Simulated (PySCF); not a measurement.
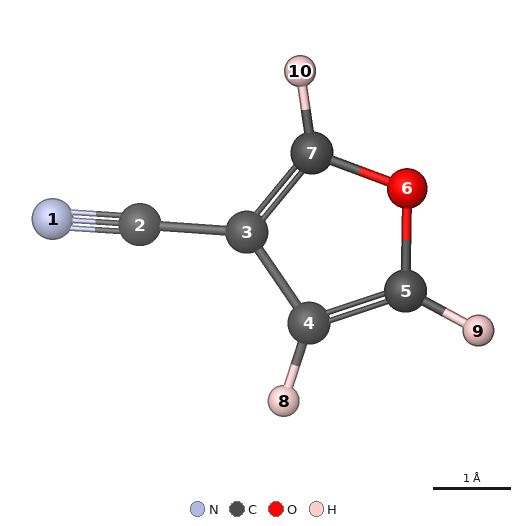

Orthographic view. Distant atoms are faded towards the background colour. The computed structure is the end point of a PBE0-D3(BJ)/def2-SVP optimisation. No frequency run is at hand to confirm it as a minimum.

Write a MOL file (V2000) with the atoms in numerical order, bonds sorted by atom number with the orders drawn, and coordinates in the frame of the picture: x right, y up, z towards the viewer, origin at the mean position.

```
C5H3NO
                    3D

 10 10  0  0  0  0  0  0  0  0999 V2000
   -3.1400    0.3200   -0.5400 N   0  0  0  0  0  0  0  0  0  0  0  0
   -2.0000    0.2500   -0.3400 C   0  0  0  0  0  0  0  0  0  0  0  0
   -0.6100    0.1500   -0.0900 C   0  0  0  0  0  0  0  0  0  0  0  0
    0.2000   -1.0400   -0.1100 C   0  0  0  0  0  0  0  0  0  0  0  0
    1.4600   -0.6200    0.1800 C   0  0  0  0  0  0  0  0  0  0  0  0
    1.4800    0.7200    0.3700 O   0  0  0  0  0  0  0  0  0  0  0  0
    0.2400    1.1800    0.2100 C   0  0  0  0  0  0  0  0  0  0  0  0
   -0.1300   -2.0600   -0.3100 H   0  0  0  0  0  0  0  0  0  0  0  0
    2.4100   -1.1400    0.2900 H   0  0  0  0  0  0  0  0  0  0  0  0
    0.0900    2.2500    0.3300 H   0  0  0  0  0  0  0  0  0  0  0  0
  1  2  3  0
  2  3  1  0
  3  4  1  0
  3  7  2  0
  4  5  2  0
  4  8  1  0
  5  6  1  0
  5  9  1  0
  6  7  1  0
  7 10  1  0
M  END
```

Run time: the PBE0-D3(BJ)/def2-SVP geometry optimisation behind this (10 atoms in its input) needed 28 s (wall time) on one thread (processor not recorded).
